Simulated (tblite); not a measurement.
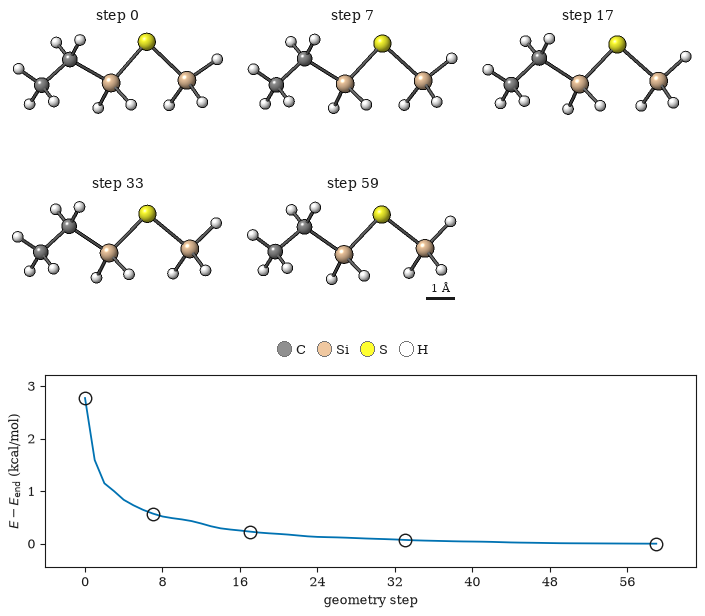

Frames of a relaxation of C$_{2}$H$_{10}$SSi$_{2}$, marked on the history of the run. A ball-and-stick model, seen at a tilt.

Method: GFN2-xTB geometry optimisation, gas phase in tblite. 

**Describe the path.**

The energy falls by 2.77 kcal/mol in 59 geometry steps. The largest move after the best rigid fit is that of an H atom, 0.22 Å. Largest moves by element: H 0.22 Å, S 0.17 Å, Si 0.16 Å, C 0.08 Å. Near-neighbour distances that change, for instance: H–Si 1.492 → 1.458 Å, S–Si 2.130 → 2.153 Å, C–H 1.107 → 1.089 Å, C–Si 1.877 → 1.892 Å. Bond angles that change, for instance: Si–S–Si 95.0° → 103.3°, S–Si–H 108.6° → 103.3°, H–Si–H 109.4° → 112.9°. From step 0 to 7: the S atom moves most (0.07 Å), energy −2.20 kcal/mol. From step 7 to 17: an H atom moves most (0.08 Å), energy −0.34 kcal/mol. From step 17 to 33: an H atom moves most (0.09 Å), energy −0.16 kcal/mol. From step 33 to 59: an H atom moves most (0.07 Å), energy −0.07 kcal/mol.

Run time: the GFN2-xTB geometry optimisation behind this (15 atoms in its input) took 1.2 s on one thread of Intel Xeon at 2.5 GHz, with a peak memory of 0.18 GiB. The host was shared with other jobs, which can slow a run.
